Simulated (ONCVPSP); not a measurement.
**Xe: pseudopotential generation**

System: xenon (Xe, Z = 54), core [Ar] 3d10, reference valence 4s2 4p6 4d10 5s2 5p4.5 (an ion of charge +1.5), valence charge 26.
Method: ONCV potential, PBE, scalar-relativistic, made with ONCVPSP 4.0.1.

## The input
```
# ATOM AND REFERENCE CONFIGURATION
# atsym  z   nc   nv     iexc    psfile
  Xe 54.00    6    5        4      upf
#
#   n    l    f
    1    0    2.00
    2    0    2.00
    2    1    6.00
    3    0    2.00
    3    1    6.00
    3    2   10.00
    4    0    2.00
    4    1    6.00
    4    2   10.00
    5    0    2.00
    5    1    4.50
#
# PSEUDOPOTENTIAL AND OPTIMIZATION
# lmax
    2
#
#   l,   rc,      ep,       ncon, nbas, qcut
    0    0.95    0.00    3    7   13.20
    1    1.10    0.00    3    7   10.80
    2    1.40    0.00    4    9   12.10
#
# LOCAL POTENTIAL
# lloc, lpopt,  rc(5),   dvloc0
    4    5    0.60    0.00
#
# VANDERBILT-KLEINMAN-BYLANDER PROJECTORs
# l, nproj, debl
    0    2    0.30
    1    2    2.00
    2    2    1.00
#
# MODEL CORE CHARGE
# icmod, fcfact, rcfact
    0    0.00    0.00
#
# LOG DERIVATIVE ANALYSIS
# epsh1, epsh2, depsh
   -9.00    5.00    0.04
#
# OUTPUT GRID
# rlmax, drl
    6.00    0.01
#
# TEST CONFIGURATIONS
# ncnf
    4
# nvcnf
#   n    l    f
    5
    4    0    2.00
    4    1    6.00
    4    2   10.00
    5    0    2.00
    5    1    6.00
#
    5
    4    0    2.00
    4    1    6.00
    4    2   10.00
    5    0    2.00
    5    1    5.00
#
    5
    4    0    2.00
    4    1    6.00
    4    2   10.00
    5    0    2.00
    5    1    4.00
#
    5
    4    0    2.00
    4    1    6.00
    4    2   10.00
    5    0    1.00
    5    1    6.00
#
```

Command:
```bash
oncvpsp.x < Xe.dat > Xe.out
```

## Output (extracts)
```
ONCVPSP  (Optimized Norm-Conservinng Vanderbilt PSeudopotential)
scalar-relativistic version 4.0.1

#   n    l    f        energy (Ha)
    1    0    2.00    -1.2637818E+03
    2    0    2.00    -1.9716980E+02
    2    1    6.00    -1.7697209E+02
    3    0    2.00    -4.0787226E+01
    3    1    6.00    -3.4264852E+01
    3    2   10.00    -2.4595870E+01
    4    0    2.00    -7.8288297E+00
    4    1    6.00    -5.7634318E+00
    4    2   10.00    -2.7524902E+00
    5    0    2.00    -1.2528880E+00
    5    1    4.50    -7.9842020E-01

Reference configufation results
  iterations    21
  all-electron total energy (Ha)   -7.44648500D+03

Begin loop to  construct optimized pseudo wave functions
and semi-local pseudopoentials for all angular momenta

Calculating optimized projector #   1

 for l=   0

    Fraction of norm inside rc  0.841990
    Optimizing pswf for qcut=  13.22 a_B^-1,  ecut=  87.34 Ha
    Residual kinetic energy error=  3.09D-06 Ha
 ERROR pspot:  first pseudo wave function has node,          program will stop
 ERROR pspot: try changing psp parameters for this l
```

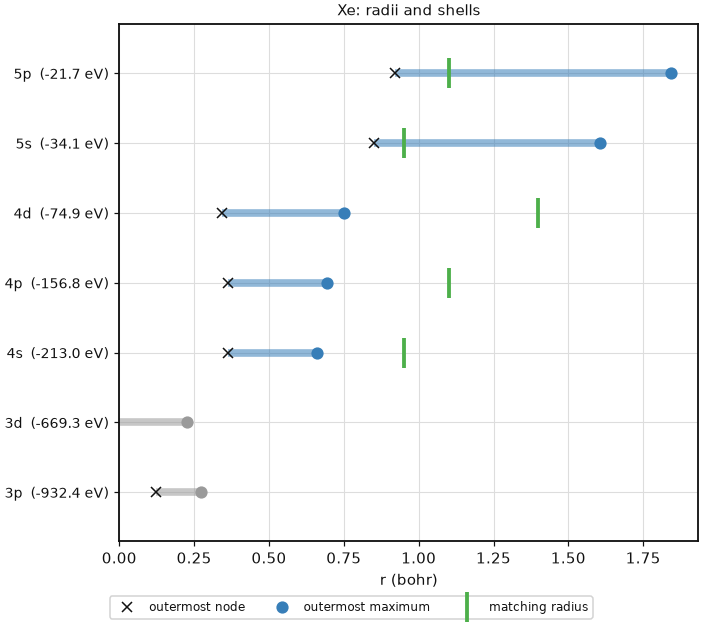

*Outer shells of the all-electron reference atom: each bar runs from the outermost node (or the nucleus) to the outermost maximum of u(r); the tick is the radius chosen for the pseudo-wave. Shells without a tick have no pseudo-wave of their own. Levels, nodes and maxima are from ld1.x, scalar-relativistic.*

- Radii against the shells: 4s: 0.95 bohr, outside the maximum; 4p: 1.10 bohr, outside the maximum; 4d: 1.40 bohr, outside the maximum; 5s: 0.95 bohr, between node and maximum; 5p: 1.10 bohr, between node and maximum.

## Outcome

- outcome: ended with an error
- hardware: 1 CPU thread, shared host

## Diagnosis

The generator stopped with the message “ERROR pspot: first pseudo wave function has node, program will stop”. In words: the optimised pseudo-wave of the first projector has a node, so the radial equation cannot be inverted for a potential. It was at work on the s channel when it stopped.

Time and hardware: the ONCVPSP run behind this lasted 0.14 s of wall time on one thread (processor not recorded).
